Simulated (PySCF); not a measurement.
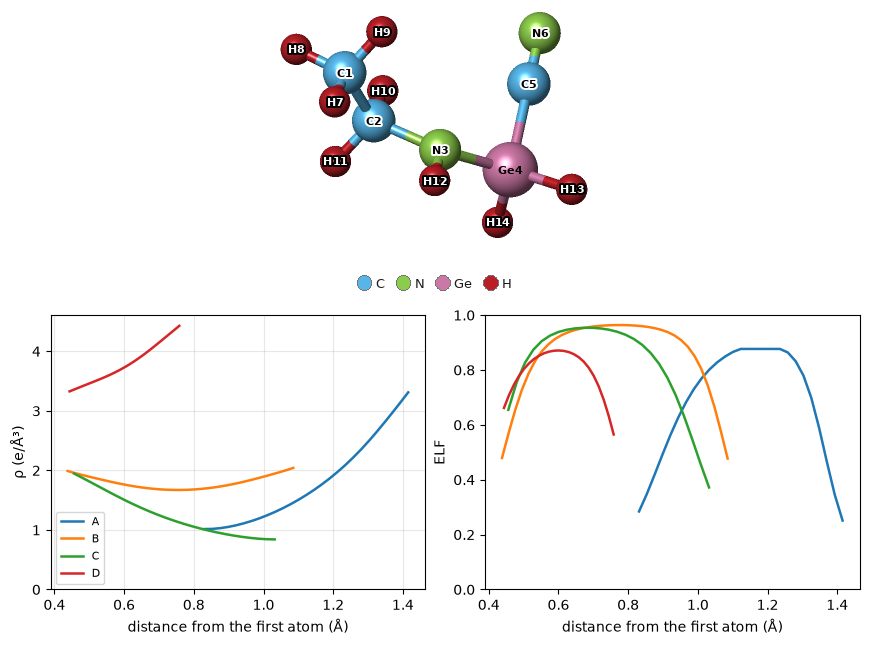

C3H8GeN2. Total electron density and ELF along straight lines between neighbouring atoms. The curves leave out the atomic cores. The structure is drawn too.

Geometry: GFN2-xTB.

All numbers below come from wB97X-D/def2-SVPD, SCF density, gas phase (PySCF).

```
atom    x (Å)    y (Å)    z (Å)
   C   2.1138   0.1807   0.2719
   C   0.8044  -0.4293   0.7557
   N  -0.1707  -0.4714  -0.3235
  Ge  -1.9419  -0.2794  -0.0880
   C  -2.1428   1.4004   0.8203
   N  -2.2678   2.3958   1.3716
   H   2.5514  -0.4306  -0.5148
   H   2.8200   0.2493   1.0948
   H   1.9346   1.1772  -0.1230
   H   0.3866   0.1903   1.5548
   H   0.9964  -1.4288   1.1697
   H   0.1376  -1.0745  -1.0733
   H  -2.5573  -0.1992  -1.4503
   H  -2.6652  -1.2809   0.7920
```

Which curve belongs to which contact (C–C, C–Ge, C–N and Ge–N)? The first atom named is at distance zero.

Curve A: Ge–N (1.80 Å): ρ is about 1.1 e/Å³ halfway; the ELF peaks at about 0.90 in the valence shell of N, 0.7 Å from its nucleus, and is about 0.50 at the midpoint. Curve B: C–C (1.52 Å): the density is about 1.7 e/Å³ at the midpoint; the ELF peaks at about 0.95 between the atoms, as expected for localised, covalent bonding. Curve C: C–Ge (1.92 Å): the density is about 0.87 e/Å³ at the midpoint; the ELF peaks at about 0.95 in the valence shell of C, 0.7 Å from its nucleus, and is about 0.65 at the midpoint. Curve D: C–N (1.14 Å): ρ at the midpoint is about 3.6 e/Å³; the ELF peaks at about 0.85 between the atoms (a multiple bond).

Run time: the TDDFT wB97X-D/def2-SVPD run behind this (14 atoms in its input) took 2.1 min (wall time) on one thread of Intel Xeon at 2.5 GHz, with a peak memory of 0.9 GiB. The host was shared, so the time is rough.
